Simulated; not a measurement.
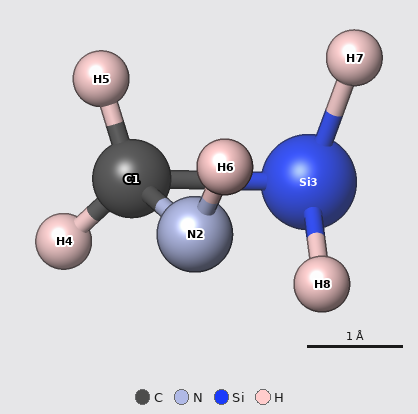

**Figure 1.** The starting structure (ball-and-stick view, seen at a tilt; atoms are numbered from 1 in the order of the input).

**Molecular dynamics of CH₅NSi (part 1 of 5)**

- system: CH₅NSi
- method: RKS PBE-D4/def2-SVPD

It belongs to a series of runs on one base structure; here: dynamics from the highest image of the converged band. Figures and captions count atoms from 1; the log counts them from 0 in places.

The input
```yaml
crystal:
  periodic: [false, false, false]
  atoms:
    - { symbol: C, position_ang: [-0.611591, 0.2585, -0.599117] }
    - { symbol: "N", position_ang: [-0.513627, 0.304569, 0.803856] }
    - { symbol: Si, position_ang: [0.681116, -1.190932, -0.25068] }
    - { symbol: H, position_ang: [-1.599459, -0.040888, -0.985041] }
    - { symbol: H, position_ang: [-0.108004, 1.056623, -1.173487] }
    - { symbol: H, position_ang: [0.224893, 0.95376, 1.113167] }
    - { symbol: H, position_ang: [1.954189, -0.332985, -0.182234] }
    - { symbol: H, position_ang: [0.064682, -1.065847, 1.217637] }
basis:
  gaussian: { orbitals: def2-SVPD }
hamiltonian:
  xc: pbe
  dispersion: d4
md:
  timestep: 0.5
  n_steps: 200
  ensemble: nve
  temperature: 100.0
  initial_velocities: maxwell_boltzmann
  seed: 11363
```

Run as:
```bash
dft run input.yaml --threads 2 --pin off --max-ram 3072MiB --backend cpu --events-out ev --progress --plain --runs-dir out
```

What the program printed
```
Engine: dft, x86_64-unknown-linux-gnu
Functional definition: PBE
  parameter kappa = 0.804
  parameter beta = 0.06672455060314922
  exchange = pbe_x(kappa = kappa, mu = beta*pi^2/3)
  correlation = pbe_c(beta = beta)
892 factors; their error is unknown
mean field evaluation 1: about -10460.2049 eV, gradient 6.7e1 eV
mean field evaluation 2: about -10345.0469 eV, gradient 1.8e2 eV
mean field evaluation 4: about -10468.5866 eV, gradient 3.6e1 eV
mean field evaluation 8: about -10471.9046 eV, gradient 2.1e-1 eV
mean field evaluation 16: about -10471.8641 eV, gradient 1.9e-3 eV
mean field -10471.86408368 eV, -384.8339069909 hartree, gradient 5.8e-6 eV, S^2 0.000000; 0 other end points of the search recorded, 0 dependent functions left out
the calculation of the forces begins
reference -10471.86412316 eV, -384.8339084418 hartree; 16, 16 occupied and 88, 88 virtual orbitals, 892 factors
md step     0: t =     0.00 fs  T =   100.0 K  F+E_penalty+E_count = -10471.99773802 eV  E_kin = 0.077556 eV  conserved = -10471.92018202 eV  (30 SCF iters)
these checks for a lower state are left out or cut short: starts, cluster_reference, orbital_swaps, neighbouring_geometries, increment
892 factors; their error is unknown
mean field -10471.86256612 eV, -384.8338512214 hartree, gradient 2.3e-5 eV, S^2 0.000000; 0 other end points of the search recorded, 0 dependent functions left out
the calculation of the forces begins
reference -10471.86260561 eV, -384.8338526729 hartree; 16, 16 occupied and 88, 88 virtual orbitals, 892 factors
md step     1: t =     0.50 fs  T =    97.8 K  F+E_penalty+E_count = -10471.99596998 eV  E_kin = 0.075819 eV  conserved = -10471.92015145 eV  (32 SCF iters)
[... from here on the SCF iterations and repeated set-up lines of each step are left out, up to the last step ...]
md step     2: t =     1.00 fs  T =    90.9 K  F+E_penalty+E_count = -10471.99056261 eV  E_kin = 0.070493 eV  conserved = -10471.92006990 eV  (32 SCF iters)
md step     3: t =     1.50 fs  T =    81.0 K  F+E_penalty+E_count = -10471.98279016 eV  E_kin = 0.062826 eV  conserved = -10471.91996381 eV  (32 SCF iters)
md step     4: t =     2.00 fs  T =    70.2 K  F+E_penalty+E_count = -10471.97431864 eV  E_kin = 0.054454 eV  conserved = -10471.91986456 eV  (32 SCF iters)
md step     5: t =     2.50 fs  T =    60.5 K  F+E_penalty+E_count = -10471.96671059 eV  E_kin = 0.046911 eV  conserved = -10471.91979921 eV  (32 SCF iters)
md step     6: t =     3.00 fs  T =    53.1 K  F+E_penalty+E_count = -10471.96099783 eV  E_kin = 0.041215 eV  conserved = -10471.91978275 eV  (32 SCF iters)
md step     7: t =     3.50 fs  T =    48.5 K  F+E_penalty+E_count = -10471.95744502 eV  E_kin = 0.037631 eV  conserved = -10471.91981408 eV  (32 SCF iters)
md step     8: t =     4.00 fs  T =    46.0 K  F+E_penalty+E_count = -10471.95557115 eV  E_kin = 0.035695 eV  conserved = -10471.91987594 eV  (32 SCF iters)
md step     9: t =     4.50 fs  T =    44.5 K  F+E_penalty+E_count = -10471.95442019 eV  E_kin = 0.034479 eV  conserved = -10471.91994107 eV  (32 SCF iters)
md step    10: t =     5.00 fs  T =    42.6 K  F+E_penalty+E_count = -10471.95298907 eV  E_kin = 0.033008 eV  conserved = -10471.91998140 eV  (32 SCF iters)
md step    11: t =     5.50 fs  T =    39.6 K  F+E_penalty+E_count = -10471.95066453 eV  E_kin = 0.030686 eV  conserved = -10471.91997869 eV  (32 SCF iters)
md step    12: t =     6.00 fs  T =    35.5 K  F+E_penalty+E_count = -10471.94750283 eV  E_kin = 0.027570 eV  conserved = -10471.91993286 eV  (32 SCF iters)
md step    13: t =     6.50 fs  T =    31.4 K  F+E_penalty+E_count = -10471.94422511 eV  E_kin = 0.024361 eV  conserved = -10471.91986380 eV  (32 SCF iters)
md step    14: t =     7.00 fs  T =    28.5 K  F+E_penalty+E_count = -10471.94190445 eV  E_kin = 0.022100 eV  conserved = -10471.91980402 eV  (32 SCF iters)
md step    15: t =     7.50 fs  T =    28.0 K  F+E_penalty+E_count = -10471.94146403 eV  E_kin = 0.021681 eV  conserved = -10471.91978314 eV  (33 SCF iters)
md step    16: t =     8.00 fs  T =    30.2 K  F+E_penalty+E_count = -10471.94322093 eV  E_kin = 0.023408 eV  conserved = -10471.91981303 eV  (33 SCF iters)
md step    17: t =     8.50 fs  T =    34.6 K  F+E_penalty+E_count = -10471.94670351 eV  E_kin = 0.026822 eV  conserved = -10471.91988197 eV  (33 SCF iters)
md step    18: t =     9.00 fs  T =    39.8 K  F+E_penalty+E_count = -10471.95082819 eV  E_kin = 0.030866 eV  conserved = -10471.91996215 eV  (31 SCF iters)
md step    19: t =     9.50 fs  T =    44.2 K  F+E_penalty+E_count = -10471.95432663 eV  E_kin = 0.034303 eV  conserved = -10471.92002407 eV  (32 SCF iters)
md step    20: t =    10.00 fs  T =    46.6 K  F+E_penalty+E_count = -10471.95620626 eV  E_kin = 0.036158 eV  conserved = -10471.92004868 eV  (32 SCF iters)
md step    21: t =    10.50 fs  T =    46.4 K  F+E_penalty+E_count = -10471.95605644 eV  E_kin = 0.036025 eV  conserved = -10471.92003171 eV  (32 SCF iters)
md step    22: t =    11.00 fs  T =    44.0 K  F+E_penalty+E_count = -10471.95412579 eV  E_kin = 0.034144 eV  conserved = -10471.91998139 eV  (32 SCF iters)
md step    23: t =    11.50 fs  T =    40.3 K  F+E_penalty+E_count = -10471.95119817 eV  E_kin = 0.031284 eV  conserved = -10471.91991369 eV  (32 SCF iters)
md step    24: t =    12.00 fs  T =    36.7 K  F+E_penalty+E_count = -10471.94833937 eV  E_kin = 0.028491 eV  conserved = -10471.91984789 eV  (32 SCF iters)
md step    25: t =    12.50 fs  T =    34.5 K  F+E_penalty+E_count = -10471.94658726 eV  E_kin = 0.026784 eV  conserved = -10471.91980286 eV  (32 SCF iters)
md step    26: t =    13.00 fs  T =    34.6 K  F+E_penalty+E_count = -10471.94665093 eV  E_kin = 0.026858 eV  conserved = -10471.91979265 eV  (32 SCF iters)
md step    27: t =    13.50 fs  T =    37.2 K  F+E_penalty+E_count = -10471.94869015 eV  E_kin = 0.028868 eV  conserved = -10471.91982181 eV  (32 SCF iters)
md step    28: t =    14.00 fs  T =    41.7 K  F+E_penalty+E_count = -10471.95225001 eV  E_kin = 0.032368 eV  conserved = -10471.91988168 eV  (32 SCF iters)
md step    29: t =    14.50 fs  T =    47.0 K  F+E_penalty+E_count = -10471.95640322 eV  E_kin = 0.036452 eV  conserved = -10471.91995098 eV  (32 SCF iters)
md step    30: t =    15.00 fs  T =    51.7 K  F+E_penalty+E_count = -10471.96008366 eV  E_kin = 0.040081 eV  conserved = -10471.92000290 eV  (32 SCF iters)
md step    31: t =    15.50 fs  T =    54.8 K  F+E_penalty+E_count = -10471.96249975 eV  E_kin = 0.042483 eV  conserved = -10471.92001687 eV  (32 SCF iters)
md step    32: t =    16.00 fs  T =    56.0 K  F+E_penalty+E_count = -10471.96344716 eV  E_kin = 0.043458 eV  conserved = -10471.91998926 eV  (32 SCF iters)
md step    33: t =    16.50 fs  T =    56.0 K  F+E_penalty+E_count = -10471.96335785 eV  E_kin = 0.043421 eV  conserved = -10471.91993694 eV  (32 SCF iters)
md step    34: t =    17.00 fs  T =    55.6 K  F+E_penalty+E_count = -10471.96304105 eV  E_kin = 0.043153 eV  conserved = -10471.91988829 eV  (32 SCF iters)
md step    35: t =    17.50 fs  T =    55.9 K  F+E_penalty+E_count = -10471.96324970 eV  E_kin = 0.043382 eV  conserved = -10471.91986735 eV  (32 SCF iters)
md step    36: t =    18.00 fs  T =    57.3 K  F+E_penalty+E_count = -10471.96431522 eV  E_kin = 0.044435 eV  conserved = -10471.91988013 eV  (32 SCF iters)
md step    37: t =    18.50 fs  T =    59.5 K  F+E_penalty+E_count = -10471.96605280 eV  E_kin = 0.046139 eV  conserved = -10471.91991338 eV  (32 SCF iters)
md step    38: t =    19.00 fs  T =    61.9 K  F+E_penalty+E_count = -10471.96795881 eV  E_kin = 0.048015 eV  conserved = -10471.91994410 eV  (31 SCF iters)
md step    39: t =    19.50 fs  T =    63.9 K  F+E_penalty+E_count = -10471.96955089 eV  E_kin = 0.049595 eV  conserved = -10471.91995553 eV  (32 SCF iters)
md step    40: t =    20.00 fs  T =    65.4 K  F+E_penalty+E_count = -10471.97063717 eV  E_kin = 0.050695 eV  conserved = -10471.91994262 eV  (32 SCF iters)
md step    41: t =    20.50 fs  T =    66.4 K  F+E_penalty+E_count = -10471.97140025 eV  E_kin = 0.051488 eV  conserved = -10471.91991243 eV  (32 SCF iters)
md step    42: t =    21.00 fs  T =    67.6 K  F+E_penalty+E_count = -10471.97229761 eV  E_kin = 0.052420 eV  conserved = -10471.91987736 eV  (32 SCF iters)
md step    43: t =    21.50 fs  T =    69.7 K  F+E_penalty+E_count = -10471.97387088 eV  E_kin = 0.054022 eV  conserved = -10471.91984911 eV  (32 SCF iters)
md step    44: t =    22.00 fs  T =    73.1 K  F+E_penalty+E_count = -10471.97656202 eV  E_kin = 0.056727 eV  conserved = -10471.91983466 eV  (31 SCF iters)
md step    45: t =    22.50 fs  T =    78.3 K  F+E_penalty+E_count = -10471.98059859 eV  E_kin = 0.060763 eV  conserved = -10471.91983560 eV  (32 SCF iters)
md step    46: t =    23.00 fs  T =    85.2 K  F+E_penalty+E_count = -10471.98596359 eV  E_kin = 0.066115 eV  conserved = -10471.91984904 eV  (32 SCF iters)
md step    47: t =    23.50 fs  T =    93.6 K  F+E_penalty+E_count = -10471.99243935 eV  E_kin = 0.072570 eV  conserved = -10471.91986906 eV  (32 SCF iters)
md step    48: t =    24.00 fs  T =   102.9 K  F+E_penalty+E_count = -10471.99970881 eV  E_kin = 0.079823 eV  conserved = -10471.91988592 eV  (32 SCF iters)
md step    49: t =    24.50 fs  T =   113.0 K  F+E_penalty+E_count = -10472.00750916 eV  E_kin = 0.087621 eV  conserved = -10471.91988832 eV  (32 SCF iters)
md step    50: t =    25.00 fs  T =   123.7 K  F+E_penalty+E_count = -10472.01581454 eV  E_kin = 0.095949 eV  conserved = -10471.91986546 eV  (32 SCF iters)
md step    51: t =    25.50 fs  T =   135.6 K  F+E_penalty+E_count = -10472.02500050 eV  E_kin = 0.105188 eV  conserved = -10471.91981284 eV  (32 SCF iters)
md step    52: t =    26.00 fs  T =   149.8 K  F+E_penalty+E_count = -10472.03590580 eV  E_kin = 0.116169 eV  conserved = -10471.91973719 eV  (32 SCF iters)
md step    53: t =    26.50 fs  T =   167.7 K  F+E_penalty+E_count = -10472.04972352 eV  E_kin = 0.130068 eV  conserved = -10471.91965581 eV  (32 SCF iters)
md step    54: t =    27.00 fs  T =   191.0 K  F+E_penalty+E_count = -10472.06773874 eV  E_kin = 0.148150 eV  conserved = -10471.91958844 eV  (31 SCF iters)
md step    55: t =    27.50 fs  T =   221.1 K  F+E_penalty+E_count = -10472.09103690 eV  E_kin = 0.171490 eV  conserved = -10471.91954728 eV  (31 SCF iters)
md step    56: t =    28.00 fs  T =   258.9 K  F+E_penalty+E_count = -10472.12033001 eV  E_kin = 0.200796 eV  conserved = -10471.91953440 eV  (31 SCF iters)
md step    57: t =    28.50 fs  T =   304.8 K  F+E_penalty+E_count = -10472.15593755 eV  E_kin = 0.236385 eV  conserved = -10471.91955276 eV  (31 SCF iters)
md step    58: t =    29.00 fs  T =   358.6 K  F+E_penalty+E_count = -10472.19777428 eV  E_kin = 0.278153 eV  conserved = -10471.91962160 eV  (30 SCF iters)
md step    59: t =    29.50 fs  T =   419.5 K  F+E_penalty+E_count = -10472.24510565 eV  E_kin = 0.325315 eV  conserved = -10471.91979045 eV  (31 SCF iters, 3 dispersion substeps)
md step    60: t =    30.00 fs  T =   484.5 K  F+E_penalty+E_count = -10472.29590194 eV  E_kin = 0.375771 eV  conserved = -10471.92013099 eV  (31 SCF iters, 3 dispersion substeps)
md step    61: t =    30.50 fs  T =   548.2 K  F+E_penalty+E_count = -10472.34589004 eV  E_kin = 0.425189 eV  conserved = -10471.92070118 eV  (31 SCF iters, 3 dispersion substeps)
md step    62: t =    31.00 fs  T =   601.4 K  F+E_penalty+E_count = -10472.38788907 eV  E_kin = 0.466427 eV  conserved = -10471.92146199 eV  (31 SCF iters, 3 dispersion substeps)
md step    63: t =    31.50 fs  T =   632.4 K  F+E_penalty+E_count = -10472.41265648 eV  E_kin = 0.490500 eV  conserved = -10471.92215681 eV  (31 SCF iters, 3 dispersion substeps)
md step    64: t =    32.00 fs  T =   632.6 K  F+E_penalty+E_count = -10472.41286215 eV  E_kin = 0.490598 eV  conserved = -10471.92226389 eV  (31 SCF iters, 3 dispersion substeps)
md step    65: t =    32.50 fs  T =   605.0 K  F+E_penalty+E_count = -10472.39048003 eV  E_kin = 0.469210 eV  conserved = -10471.92127013 eV  (31 SCF iters, 3 dispersion substeps)
md step    66: t =    33.00 fs  T =   572.2 K  F+E_penalty+E_count = -10472.36318538 eV  E_kin = 0.443805 eV  conserved = -10471.91938018 eV  (30 SCF iters, 3 dispersion substeps)
md step    67: t =    33.50 fs  T =   570.0 K  F+E_penalty+E_count = -10472.35998019 eV  E_kin = 0.442032 eV  conserved = -10471.91794775 eV  (31 SCF iters, 3 dispersion substeps)
md step    68: t =    34.00 fs  T =   622.9 K  F+E_penalty+E_count = -10472.40151584 eV  E_kin = 0.483097 eV  conserved = -10471.91841914 eV  (31 SCF iters, 3 dispersion substeps)
md step    69: t =    34.50 fs  T =   721.9 K  F+E_penalty+E_count = -10472.48048529 eV  E_kin = 0.559900 eV  conserved = -10471.92058512 eV  (30 SCF iters, 3 dispersion substeps)
md step    70: t =    35.00 fs  T =   828.0 K  F+E_penalty+E_count = -10472.56494536 eV  E_kin = 0.642179 eV  conserved = -10471.92276642 eV  (30 SCF iters, 3 dispersion substeps)
md step    71: t =    35.50 fs  T =   900.3 K  F+E_penalty+E_count = -10472.62190077 eV  E_kin = 0.698228 eV  conserved = -10471.92367324 eV  (31 SCF iters, 3 dispersion substeps)
md step    72: t =    36.00 fs  T =   919.4 K  F+E_penalty+E_count = -10472.63636108 eV  E_kin = 0.713084 eV  conserved = -10471.92327668 eV  (30 SCF iters, 3 dispersion substeps)
md step    73: t =    36.50 fs  T =   890.6 K  F+E_penalty+E_count = -10472.61293593 eV  E_kin = 0.690710 eV  conserved = -10471.92222558 eV  (31 SCF iters, 3 dispersion substeps)
md step    74: t =    37.00 fs  T =   832.7 K  F+E_penalty+E_count = -10472.56693793 eV  E_kin = 0.645827 eV  conserved = -10471.92111135 eV  (31 SCF iters, 3 dispersion substeps)
md step    75: t =    37.50 fs  T =   767.5 K  F+E_penalty+E_count = -10472.51548234 eV  E_kin = 0.595265 eV  conserved = -10471.92021728 eV  (31 SCF iters, 3 dispersion substeps)
md step    76: t =    38.00 fs  T =   713.3 K  F+E_penalty+E_count = -10472.47281053 eV  E_kin = 0.553215 eV  conserved = -10471.91959515 eV  (31 SCF iters, 3 dispersion substeps)
md step    77: t =    38.50 fs  T =   683.2 K  F+E_penalty+E_count = -10472.44909405 eV  E_kin = 0.529878 eV  conserved = -10471.91921628 eV  (31 SCF iters, 3 dispersion substeps)
md step    78: t =    39.00 fs  T =   685.4 K  F+E_penalty+E_count = -10472.45060603 eV  E_kin = 0.531533 eV  conserved = -10471.91907259 eV  (29 SCF iters, 3 dispersion substeps)
md step    79: t =    39.50 fs  T =   722.7 K  F+E_penalty+E_count = -10472.47972211 eV  E_kin = 0.560511 eV  conserved = -10471.91921112 eV  (30 SCF iters, 3 dispersion substeps)
md step    80: t =    40.00 fs  T =   792.3 K  F+E_penalty+E_count = -10472.53418968 eV  E_kin = 0.614473 eV  conserved = -10471.91971690 eV  (31 SCF iters, 3 dispersion substeps)
md step    81: t =    40.50 fs  T =   883.6 K  F+E_penalty+E_count = -10472.60592378 eV  E_kin = 0.685271 eV  conserved = -10471.92065246 eV  (31 SCF iters, 3 dispersion substeps)
md step    82: t =    41.00 fs  T =   977.8 K  F+E_penalty+E_count = -10472.68029397 eV  E_kin = 0.758353 eV  conserved = -10471.92194091 eV  (31 SCF iters, 3 dispersion substeps)
md step    83: t =    41.50 fs  T =  1050.2 K  F+E_penalty+E_count = -10472.73769783 eV  E_kin = 0.814505 eV  conserved = -10471.92319257 eV  (31 SCF iters, 3 dispersion substeps)
md step    84: t =    42.00 fs  T =  1078.2 K  F+E_penalty+E_count = -10472.75982970 eV  E_kin = 0.836216 eV  conserved = -10471.92361399 eV  (31 SCF iters, 3 dispersion substeps)
md step    85: t =    42.50 fs  T =  1056.0 K  F+E_penalty+E_count = -10472.74139113 eV  E_kin = 0.819002 eV  conserved = -10471.92238937 eV  (31 SCF iters, 3 dispersion substeps)
md step    86: t =    43.00 fs  T =  1007.2 K  F+E_penalty+E_count = -10472.70091260 eV  E_kin = 0.781124 eV  conserved = -10471.91978827 eV  (31 SCF iters, 3 dispersion substeps)
md step    87: t =    43.50 fs  T =   976.8 K  F+E_penalty+E_count = -10472.67540561 eV  E_kin = 0.757565 eV  conserved = -10471.91784028 eV  (29 SCF iters, 3 dispersion substeps)
md step    88: t =    44.00 fs  T =   997.2 K  F+E_penalty+E_count = -10472.69187452 eV  E_kin = 0.773351 eV  conserved = -10471.91852392 eV  (30 SCF iters, 3 dispersion substeps)
md step    89: t =    44.50 fs  T =  1057.2 K  F+E_penalty+E_count = -10472.74110532 eV  E_kin = 0.819943 eV  conserved = -10471.92116183 eV  (31 SCF iters, 3 dispersion substeps)
md step    90: t =    45.00 fs  T =  1113.3 K  F+E_penalty+E_count = -10472.78678019 eV  E_kin = 0.863445 eV  conserved = -10471.92333528 eV  (30 SCF iters, 3 dispersion substeps)
md step    91: t =    45.50 fs  T =  1127.5 K  F+E_penalty+E_count = -10472.79818135 eV  E_kin = 0.874414 eV  conserved = -10471.92376774 eV  (31 SCF iters, 3 dispersion substeps)
md step    92: t =    46.00 fs  T =  1090.7 K  F+E_penalty+E_count = -10472.76884810 eV  E_kin = 0.845930 eV  conserved = -10471.92291842 eV  (31 SCF iters, 3 dispersion substeps)
md step    93: t =    46.50 fs  T =  1018.1 K  F+E_penalty+E_count = -10472.71132535 eV  E_kin = 0.789594 eV  conserved = -10471.92173142 eV  (30 SCF iters, 3 dispersion substeps)
md step    94: t =    47.00 fs  T =   932.4 K  F+E_penalty+E_count = -10472.64387261 eV  E_kin = 0.723114 eV  conserved = -10471.92075866 eV  (31 SCF iters, 3 dispersion substeps)
md step    95: t =    47.50 fs  T =   853.4 K  F+E_penalty+E_count = -10472.58199916 eV  E_kin = 0.661891 eV  conserved = -10471.92010848 eV  (30 SCF iters, 3 dispersion substeps)
md step    96: t =    48.00 fs  T =   795.1 K  F+E_penalty+E_count = -10472.53637885 eV  E_kin = 0.616673 eV  conserved = -10471.91970616 eV  (29 SCF iters, 3 dispersion substeps)
md step    97: t =    48.50 fs  T =   766.2 K  F+E_penalty+E_count = -10472.51369277 eV  E_kin = 0.594206 eV  conserved = -10471.91948693 eV  (30 SCF iters, 3 dispersion substeps)
md step    98: t =    49.00 fs  T =   771.1 K  F+E_penalty+E_count = -10472.51750838 eV  E_kin = 0.598051 eV  conserved = -10471.91945788 eV  (29 SCF iters, 3 dispersion substeps)
md step    99: t =    49.50 fs  T =   810.3 K  F+E_penalty+E_count = -10472.54815864 eV  E_kin = 0.628473 eV  conserved = -10471.91968553 eV  (30 SCF iters, 3 dispersion substeps)
md step   100: t =    50.00 fs  T =   878.7 K  F+E_penalty+E_count = -10472.60174960 eV  E_kin = 0.681490 eV  conserved = -10471.92025968 eV  (30 SCF iters, 3 dispersion substeps)
md step   101: t =    50.50 fs  T =   964.0 K  F+E_penalty+E_count = -10472.66887284 eV  E_kin = 0.747633 eV  conserved = -10471.92123942 eV  (31 SCF iters, 3 dispersion substeps)
md step   102: t =    51.00 fs  T =  1046.2 K  F+E_penalty+E_count = -10472.73391524 eV  E_kin = 0.811355 eV  conserved = -10471.92255981 eV  (31 SCF iters, 3 dispersion substeps)
md step   103: t =    51.50 fs  T =  1099.2 K  F+E_penalty+E_count = -10472.77642544 eV  E_kin = 0.852533 eV  conserved = -10471.92389202 eV  (31 SCF iters, 3 dispersion substeps)
md step   104: t =    52.00 fs  T =  1098.5 K  F+E_penalty+E_count = -10472.77653608 eV  E_kin = 0.851988 eV  conserved = -10471.92454791 eV  (31 SCF iters, 3 dispersion substeps)
md step   105: t =    52.50 fs  T =  1033.6 K  F+E_penalty+E_count = -10472.72538773 eV  E_kin = 0.801655 eV  conserved = -10471.92373242 eV  (31 SCF iters, 3 dispersion substeps)
md step   106: t =    53.00 fs  T =   921.7 K  F+E_penalty+E_count = -10472.63622584 eV  E_kin = 0.714842 eV  conserved = -10471.92138356 eV  (31 SCF iters, 3 dispersion substeps)
md step   107: t =    53.50 fs  T =   806.0 K  F+E_penalty+E_count = -10472.54406413 eV  E_kin = 0.625137 eV  conserved = -10471.91892731 eV  (29 SCF iters, 3 dispersion substeps)
md step   108: t =    54.00 fs  T =   730.4 K  F+E_penalty+E_count = -10472.48475102 eV  E_kin = 0.566447 eV  conserved = -10471.91830419 eV  (30 SCF iters, 3 dispersion substeps)
md step   109: t =    54.50 fs  T =   706.7 K  F+E_penalty+E_count = -10472.46786850 eV  E_kin = 0.548105 eV  conserved = -10471.91976397 eV  (31 SCF iters, 3 dispersion substeps)
md step   110: t =    55.00 fs  T =   710.5 K  F+E_penalty+E_count = -10472.47271924 eV  E_kin = 0.551017 eV  conserved = -10471.92170273 eV  (30 SCF iters, 3 dispersion substeps)
```

The PBE-D4/def2-SVPD dynamics run behind this (8 atoms in its input) needed 5.9 min of wall time on 2 threads of Intel Xeon Platinum 8259CL (Skylake/Cascade Lake), with a peak memory of 0.2 GiB. The host was shared with other jobs. The program was a development build.
